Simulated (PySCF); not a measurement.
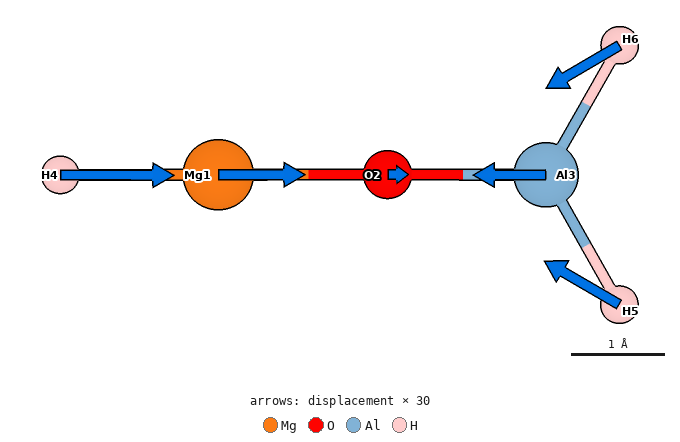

This is a relaxation of MgAlH$_{3}$O. The starting structure is drawn; blue arrows show the displacements, magnified 30 times. The two geometries are superimposed by the best rigid fit.

Style: ball-and-stick. Shown face on.

It is one of the separated reactants of a reaction.

Computed with RKS PBE0-D4/def2-TZVP, density fitting (PySCF 2.14.0). 

Q: Describe the change and its energy.

A: The largest move after the best rigid fit is that of H4, 0.041 Å. Largest moves by element: H 0.041 Å, Mg 0.032 Å, Al 0.027 Å, O 0.008 Å. Some distances before and after: O2–Al3 1.707 → 1.673 Å, Mg1–O2 1.822 → 1.799 Å, Al3–H5 1.604 → 1.590 Å, Mg1–H4 1.701 → 1.691 Å. Over 6 geometry steps the energy falls by 0.027 eV. Cost: 69 s on 2 threads of Arm Neoverse V1, on a shared host.
